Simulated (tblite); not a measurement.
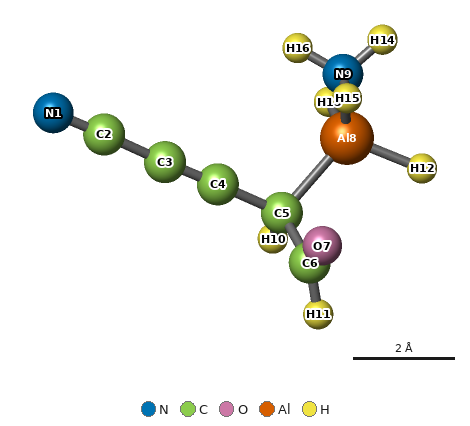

*The structure as given in the input (ball-and-stick view, seen at a tilt; atoms are numbered from 1 in the order of the input). Sticks mark near contacts.*

## Run report: C₅H₇AlN₂O, geometry relaxation

C₅H₇AlN₂O, SMILES N#CC#C[CH](C=O)[AlH2-][NH3+], computed with GFN2-xTB geometry optimisation, gas phase (tblite 0.8.0).

It belongs to a series of runs on one base structure; here: H on C replaced by CN.

## Input file
```
{"job": {"kind": "relax", "xc": "GFN2-xTB", "basis": "xTB"}, "charge": 0, "multiplicity": 1}
N      4.233800     1.637800    -1.542500
C      3.341500     1.079400    -1.054900
C      2.283400     0.381200    -0.436300
C      1.356500    -0.196200     0.068300
C      0.239400    -0.920000     0.712000
C     -0.087200    -2.165900    -0.067200
O     -0.405100    -2.109100    -1.245400
Al    -1.346600     0.292300     0.837000
N     -1.545200     1.263300    -0.795400
H      0.529000    -1.195400     1.743600
H     -0.026800    -3.131900     0.426800
H     -2.666600    -0.591500     1.089600
H     -1.151500     1.309600     2.052700
H     -2.460800     1.769400    -0.801900
H     -1.521400     0.621900    -1.608600
H     -0.779900     1.964000    -0.875800
```

The first line tells a small driver script what to run in tblite; the rest is the geometry in Å.

Hardware: 1 CPU thread, shared host.

Command:
```bash
OMP_NUM_THREADS=1 python <driver script> task.json out
```

## What the program printed
```
step      E/eV     max force
  0    -683.65279    2.902
  1    -683.72745    5.043
  2    -683.94881    0.984
  3    -683.99578    1.541
  4    -684.01111    2.143
  5    -684.04069    0.699
  6    -684.05444    0.500
  7    -684.06752    0.359
  8    -684.07972    0.256
  9    -684.08421    0.241
 10    -684.10100    0.272
 11    -684.11240    0.280
 12    -684.12276    0.282
 13    -684.13003    0.248
 14    -684.13796    0.287
 15    -684.14650    0.274
 16    -684.15552    0.377
 17    -684.16454    0.441
 18    -684.17494    0.421
 19    -684.18713    0.328
 20    -684.19886    0.273
 21    -684.20929    0.252
 22    -684.22093    0.312
 23    -684.23782    0.391
 24    -684.25875    0.446
 25    -684.27952    0.411
 26    -684.29586    0.327
 27    -684.30575    0.443
 28    -684.31299    0.361
 29    -684.32310    0.314
 30    -684.33634    0.262
 31    -684.34266    0.252
 32    -684.35052    0.250
 33    -684.35756    0.243
 34    -684.36440    0.221
 35    -684.36891    0.200
 36    -684.37297    0.184
 37    -684.37848    0.225
 38    -684.38530    0.250
 39    -684.39170    0.284
 40    -684.39771    0.269
 41    -684.40523    0.297
 42    -684.41907    0.428
 43    -684.44815    0.892
 44    -684.47771    1.897
 45    -684.53404    1.055
 46    -684.60731    1.705
 47    -684.70172    2.270
 48    -684.78895    1.209
 49    -684.90914    1.284
 50    -685.07954    3.497
 51    -685.21647    3.069
 52    -685.31134    1.819
 53    -685.40149    0.887
 54    -685.47196    2.111
 55    -685.56293    1.785
 56    -685.67427    0.960
 57    -685.70906    0.628
 58    -685.73899    0.440
 59    -685.77247    0.413
 60    -685.80242    0.822
 61    -685.83142    0.620
 62    -685.84951    1.628
 63    -685.87865    0.950
 64    -685.90666    0.514
 65    -685.94777    0.851
 66    -685.98915    0.876
 67    -686.01926    0.620
 68    -686.04239    0.685
 69    -686.06720    0.778
 70    -686.09354    0.804
 71    -686.11735    0.424
 72    -686.13180    0.356
 73    -686.14503    0.800
 74    -686.15657    0.946
 75    -686.17369    0.753
 76    -686.21105    0.303
 77    -686.22111    0.352
 78    -686.22912    0.513
 79    -686.23596    0.369
 80    -686.24351    0.323
 81    -686.24928    0.320
 82    -686.25947    0.311
 83    -686.26683    0.207
 84    -686.27243    0.208
 85    -686.27659    0.140
 86    -686.28128    0.126
 87    -686.28538    0.128
 88    -686.28832    0.134
 89    -686.29160    0.151
 90    -686.29545    0.228
 91    -686.29966    0.240
 92    -686.30325    0.239
 93    -686.30636    0.144
 94    -686.30978    0.137
 95    -686.31325    0.125
 96    -686.31565    0.109
 97    -686.31705    0.108
 98    -686.31811    0.076
 99    -686.31934    0.083
100    -686.32101    0.090
101    -686.32320    0.103
102    -686.32500    0.116
103    -686.32654    0.098
104    -686.32816    0.119
105    -686.32972    0.130
106    -686.33110    0.074
107    -686.33203    0.082
108    -686.33277    0.067
109    -686.33359    0.081
110    -686.33491    0.103
111    -686.33668    0.107
112    -686.33856    0.139
113    -686.34031    0.101
114    -686.34175    0.099
115    -686.34330    0.100
116    -686.34470    0.108
117    -686.34592    0.090
118    -686.34672    0.075
119    -686.34733    0.068
120    -686.34784    0.048
121    -686.34831    0.055
122    -686.34876    0.060
123    -686.34931    0.091
124    -686.35002    0.105
125    -686.35091    0.087
126    -686.35193    0.093
127    -686.35314    0.114
128    -686.35463    0.129
129    -686.35648    0.165
130    -686.35832    0.142
131    -686.35974    0.115
132    -686.36018    0.150
133    -686.36105    0.070
134    -686.36148    0.056
135    -686.36205    0.033
136    -686.36218    0.026
137    -686.36238    0.035
138    -686.36258    0.033
139    -686.36300    0.055
140    -686.36365    0.054
141    -686.36454    0.077
142    -686.36545    0.080
143    -686.36623    0.104
144    -686.36709    0.088
145    -686.36820    0.076
146    -686.37018    0.074
147    -686.37214    0.073
148    -686.37290    0.088
149    -686.37335    0.040
150    -686.37350    0.030
151    -686.37364    0.037
152    -686.37385    0.049
153    -686.37422    0.055
154    -686.37482    0.071
155    -686.37568    0.098
156    -686.37682    0.109
157    -686.37823    0.109
158    -686.37973    0.135
159    -686.38095    0.108
160    -686.38170    0.096
161    -686.38247    0.100
162    -686.38322    0.093
163    -686.38402    0.098
164    -686.38462    0.054
165    -686.38509    0.042
166    -686.38536    0.050
167    -686.38559    0.043
168    -686.38574    0.034
169    -686.38585    0.029
170    -686.38597    0.025
171    -686.38611    0.027
172    -686.38618    0.020
173    -686.38623    0.020
174    -686.38627    0.019
175    -686.38633    0.023
176    -686.38640    0.020
177    -686.38650    0.020
178    -686.38668    0.032
179    -686.38689    0.035
180    -686.38703    0.028
181    -686.38712    0.017
182    -686.38717    0.022
183    -686.38723    0.024
184    -686.38730    0.025
185    -686.38739    0.024
186    -686.38751    0.031
187    -686.38766    0.038
188    -686.38787    0.036
189    -686.38810    0.032
190    -686.38831    0.035
191    -686.38848    0.031
192    -686.38862    0.025
193    -686.38873    0.019
194    -686.38880    0.017
195    -686.38887    0.022
196    -686.38894    0.025
197    -686.38904    0.031
198    -686.38917    0.025
199    -686.38934    0.027
200    -686.38954    0.034
201    -686.38977    0.041
202    -686.39011    0.046
203    -686.39066    0.059
204    -686.39117    0.052
205    -686.39156    0.081
206    -686.39176    0.044
207    -686.39207    0.035
208    -686.39223    0.036
209    -686.39239    0.038
210    -686.39255    0.028
211    -686.39263    0.031
212    -686.39269    0.018
213    -686.39273    0.025
214    -686.39279    0.011
215    -686.39283    0.013
216    -686.39285    0.011
217    -686.39287    0.009
```

## Trajectory as extended XYZ (Å, eV, eV/Å), 7 of the 218 frames kept, from step=0 to step=217
```
16
Properties=species:S:1:pos:R:3:forces:R:3 step=0 energy=-683.65279
N     4.2338    1.6378   -1.5425   -1.1680  -0.6530   0.5650
C     3.3415    1.0794   -1.0549   -0.4000  -0.4390   0.4120
C     2.2834    0.3812   -0.4363    2.1050   1.4800  -1.3420
C     1.3565   -0.1962    0.0683   -1.8490  -1.1280   1.0930
C     0.2394   -0.9200    0.7120    1.8270  -0.6970  -0.6620
C    -0.0872   -2.1659   -0.0672   -0.0110   1.2990  -1.0860
O    -0.4051   -2.1091   -1.2454    0.0990  -0.0300   0.6750
Al   -1.3466    0.2923    0.8370   -1.0880  -0.4550   2.0620
N    -1.5452    1.2633   -0.7954   -0.3660   0.8060  -0.7520
H     0.5290   -1.1954    1.7436    0.0500   0.1950  -0.2540
H    -0.0268   -3.1319    0.4268   -0.0470  -0.2200   0.4320
H    -2.6666   -0.5915    1.0896    0.3130   0.2920  -0.4630
H    -1.1515    1.3096    2.0527    0.1450  -0.0080  -0.6040
H    -2.4608    1.7694   -0.8019    0.7910  -0.3820  -0.1150
H    -1.5214    0.6219   -1.6086    0.0510   0.3050   0.2090
H    -0.7799    1.9640   -0.8758   -0.4510  -0.3660  -0.1700
16
Properties=species:S:1:pos:R:3:forces:R:3 step=36 energy=-684.37297
N     3.9638    1.7430   -1.5885   -0.0330   0.0350   0.0110
C     3.1312    1.2013   -1.0048    0.0120   0.0570  -0.0250
C     2.1583    0.5335   -0.3395    0.0040   0.0250   0.0060
C     1.3305   -0.1331    0.2521    0.0500  -0.0770   0.0690
C     0.4543   -1.0536    0.8719    0.0250  -0.1300  -0.1030
C    -0.2726   -1.8963   -0.0318   -0.0380  -0.1150   0.0850
O    -0.7681   -1.5221   -1.0964    0.0370   0.0780   0.0410
Al   -1.2947    0.1826    0.9245   -0.0900   0.0910   0.0000
N    -1.3620    1.1173   -0.8558   -0.0110   0.0250   0.0580
H     0.8728   -1.5522    1.7435    0.0630   0.0720  -0.0240
H    -0.4665   -2.9176    0.3201   -0.0340  -0.1780   0.0340
H    -2.6125   -0.6158    0.9601   -0.0390   0.0080  -0.0310
H    -0.9630    1.2823    1.9421    0.0680   0.0050  -0.0030
H    -2.2719    1.5485   -1.0071   -0.0060   0.0420  -0.0960
H    -1.2727    0.3034   -1.4846   -0.0080   0.0010  -0.0040
H    -0.6346    1.7878   -1.1040    0.0010   0.0600  -0.0180
16
Properties=species:S:1:pos:R:3:forces:R:3 step=72 energy=-686.13180
N     2.9944    2.3453   -1.3581   -0.0680  -0.0160   0.1660
C     2.6925    1.4183   -0.7402    0.1370  -0.0280  -0.1740
C     2.3033    0.2792   -0.1208   -0.3350  -0.1150   0.0180
C     1.7654   -0.7351    0.2906    0.3530   0.0440  -0.0170
C     1.2242   -1.9336    0.7495   -0.2470  -0.0500  -0.0410
C    -0.1124   -2.1171    0.7183    0.0230   0.0880  -0.1510
O    -0.9498   -1.1985    0.2776   -0.0650   0.0600   0.1850
Al   -1.6796    0.3057    0.4841    0.0670  -0.0390  -0.0050
N    -1.4490    1.2809   -1.3386   -0.0540   0.1260   0.2040
H     1.8822   -2.7052    1.1136    0.0460   0.0200   0.0270
H    -0.5859   -3.0263    1.0759    0.1560  -0.1180  -0.0150
H    -3.2073    0.2838    0.6421   -0.0630   0.0040  -0.0140
H    -0.7754    1.1529    1.4430   -0.1540   0.1490  -0.1380
H    -2.2615    1.8456   -1.5789   -0.1050  -0.0970  -0.0100
H    -1.0819    0.8778   -2.1980    0.0720  -0.0420   0.0470
H    -0.7669    1.9353   -0.9582    0.2380   0.0140  -0.0820
16
Properties=species:S:1:pos:R:3:forces:R:3 step=108 energy=-686.33277
N     2.8859    2.4607   -1.2227   -0.0250  -0.0200   0.0190
C     2.5978    1.4401   -0.7698    0.0240   0.0090  -0.0400
C     2.1917    0.2463   -0.2777    0.0240   0.0230  -0.0340
C     1.8300   -0.8495    0.1066   -0.0540  -0.0170  -0.0080
C     1.2287   -2.0183    0.5653    0.0050   0.0190   0.0390
C    -0.0839   -2.0233    0.8729   -0.0130  -0.0190   0.0160
O    -0.8772   -0.9817    0.7516   -0.0180   0.0340  -0.0020
Al   -1.7579    0.4446    0.6071   -0.0460  -0.0470   0.0120
N    -1.2340    1.2226   -1.2277    0.0020   0.0190  -0.0450
H     1.8250   -2.9082    0.6838    0.0350   0.0240  -0.0050
H    -0.5523   -2.9298    1.2471    0.0070  -0.0400  -0.0080
H    -3.2462    0.1472    0.2965   -0.0190   0.0190   0.0300
H    -1.3069    1.6106    1.5141   -0.0220  -0.0090   0.0190
H    -2.0372    1.7624   -1.5426    0.0300   0.0060   0.0110
H    -1.0312    0.5270   -1.9440    0.0300   0.0320   0.0120
H    -0.4399    1.8583   -1.1585    0.0400  -0.0320  -0.0140
16
Properties=species:S:1:pos:R:3:forces:R:3 step=145 energy=-686.36820
N     2.8217    2.4415   -1.4989   -0.0130   0.0070   0.0170
C     2.5260    1.4422   -1.0053    0.0050   0.0030  -0.0710
C     2.1072    0.2765   -0.4606    0.0450   0.0380   0.0280
C     1.7273   -0.7699    0.0300   -0.0220   0.0020   0.0000
C     1.1913   -1.9276    0.5806   -0.0360   0.0240  -0.0290
C    -0.1130   -2.0025    0.9169   -0.0420  -0.0240   0.0030
O    -0.9805   -1.0270    0.7623    0.0390   0.0650   0.0070
Al   -1.9263    0.3600    0.5815   -0.0200  -0.0520  -0.0090
N    -1.0642    1.2243   -1.0909    0.0450  -0.0080   0.0600
H     1.8550   -2.7633    0.7267   -0.0060  -0.0550   0.0400
H    -0.5080   -2.9205    1.3450    0.0130  -0.0330   0.0110
H    -3.3638    0.0426    0.1000    0.0660   0.0160  -0.0020
H    -1.6259    1.4747    1.6131   -0.0190  -0.0160  -0.0090
H    -1.5602    2.0559   -1.3991   -0.0070  -0.0040  -0.0140
H    -0.9719    0.5929   -1.8854   -0.0240   0.0240  -0.0100
H    -0.1223    1.5091   -0.8139   -0.0240   0.0120  -0.0230
16
Properties=species:S:1:pos:R:3:forces:R:3 step=181 energy=-686.38712
N     2.5912    2.3046   -1.7550    0.0050  -0.0010   0.0020
C     2.4227    1.3090   -1.1968    0.0030  -0.0070  -0.0020
C     2.1146    0.1632   -0.5472   -0.0030  -0.0030  -0.0120
C     1.7598   -0.8563    0.0150   -0.0110   0.0040   0.0050
C     1.2360   -1.9683    0.6633    0.0080   0.0010   0.0100
C    -0.0691   -2.0123    1.0045   -0.0060  -0.0040  -0.0110
O    -0.9311   -1.0499    0.7656    0.0040   0.0010   0.0140
Al   -1.9278    0.2768    0.4741    0.0030  -0.0040  -0.0060
N    -0.9697    1.4147   -0.9578    0.0030   0.0060   0.0070
H     1.8961   -2.7896    0.8915    0.0020  -0.0020  -0.0030
H    -0.4631   -2.8905    1.5122    0.0020   0.0080  -0.0060
H    -3.1944   -0.0914   -0.3367    0.0080  -0.0040  -0.0050
H    -1.9719    1.2895    1.6404    0.0000   0.0030   0.0080
H    -1.4951    2.2831   -1.0203   -0.0090   0.0100  -0.0110
H    -1.0111    0.9654   -1.8723    0.0060  -0.0050   0.0000
H     0.0053    1.6609   -0.7786   -0.0130  -0.0030   0.0100
16
Properties=species:S:1:pos:R:3:forces:R:3 step=217 energy=-686.39287
N     2.7007    2.1596   -2.0207   -0.0070   0.0060  -0.0020
C     2.4626    1.2019   -1.4241   -0.0040  -0.0030   0.0040
C     2.1011    0.1064   -0.7170   -0.0040  -0.0010  -0.0020
C     1.7300   -0.8626   -0.0812   -0.0020   0.0000   0.0000
C     1.2269   -1.9335    0.6483    0.0010   0.0000   0.0010
C    -0.0632   -1.9720    1.0409    0.0050  -0.0010  -0.0020
O    -0.9492   -1.0357    0.7845    0.0000  -0.0020  -0.0010
Al   -2.0229    0.2097    0.4212   -0.0010   0.0030  -0.0010
N    -0.9420    1.5141   -0.7601    0.0020  -0.0060   0.0020
H     1.9013   -2.7387    0.8941   -0.0030   0.0010   0.0020
H    -0.4241   -2.8250    1.6112   -0.0020  -0.0020   0.0010
H    -3.1151   -0.2043   -0.5929    0.0020   0.0020  -0.0020
H    -2.3276    1.1269    1.6276    0.0030   0.0020   0.0010
H    -1.5036    2.3446   -0.9304    0.0020  -0.0020   0.0000
H    -0.7171    1.1025   -1.6658    0.0060  -0.0020   0.0000
H    -0.0654    1.8150   -0.3337    0.0010   0.0060   0.0010
```

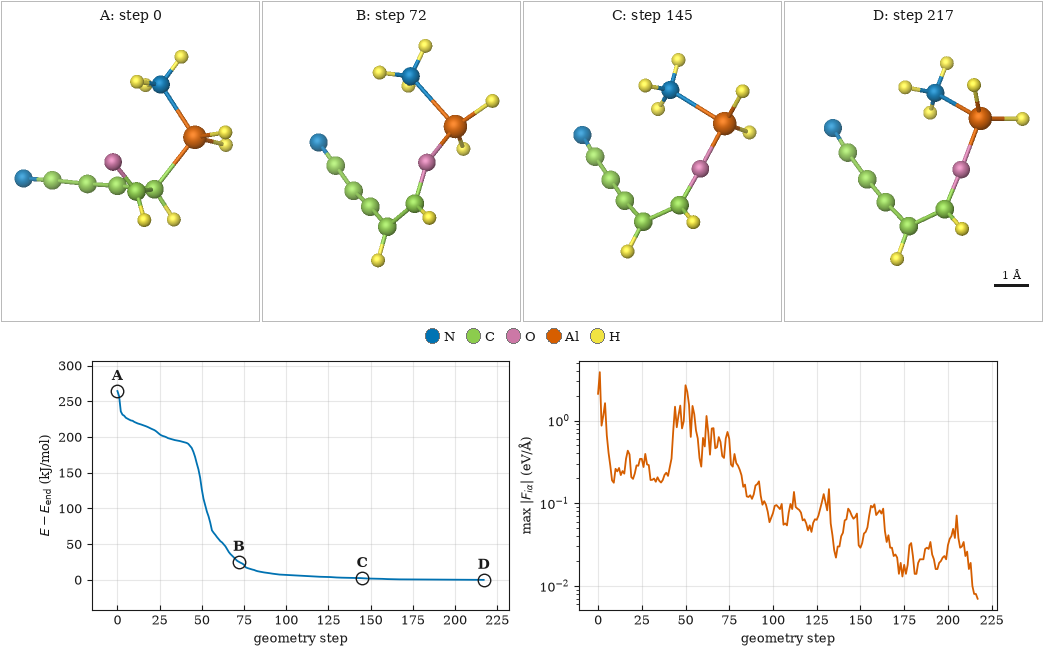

*Frames of the relaxation (ball-and-stick view, seen at a tilt) above the curves, on which the letters mark them (steps are counted from 0).*

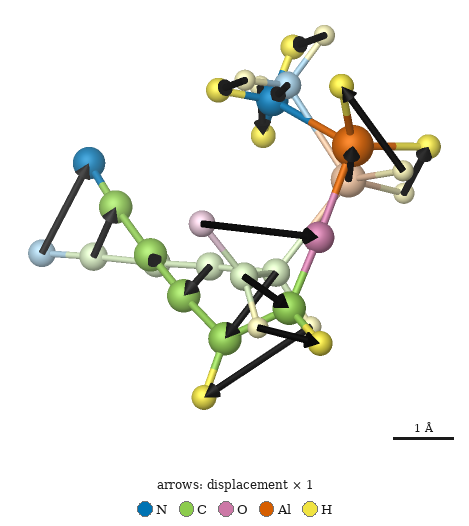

*Start (faint) and end (solid) with the displacements as black arrows, at true length (ball-and-stick view, seen at a tilt). The two geometries are laid on each other by the best rigid fit.*

The energy falls by 264.4 kJ/mol in 217 geometry steps. The largest force component goes from 2.1 to 0.007 eV/Å. H10 moves most after the best rigid fit: 2.30 Å. Largest moves by element: H 2.30 Å, O 2.27 Å, N 1.75 Å, C 1.45 Å, Al 0.83 Å. Among the contacts that change: C5–Al8 2.000 → 3.899 Å, O7–Al8 3.315 → 1.684 Å, C5–C6 1.505 → 1.349 Å, Al8–N9 1.910 → 2.065 Å. New bonds form: O7–Al8 (3.32 → 1.68 Å). Bonds break: C5–Al8 (2.00 → 3.90 Å). Among the angles that change: H12–Al8–H13 109.3° → 122.1°, C4–C5–C6 110.1° → 121.4°, C6–C5–H10 109.5° → 120.7°. (Atoms are counted from 1 in the order of the input.)

## Results in brief

- outcome: converged
- total energy: −686.3929 eV
- wall time: 2.9 s
- peak memory: 0.18 GiB

Hardware used: one thread of Arm Neoverse N1. The machine was shared with other jobs.
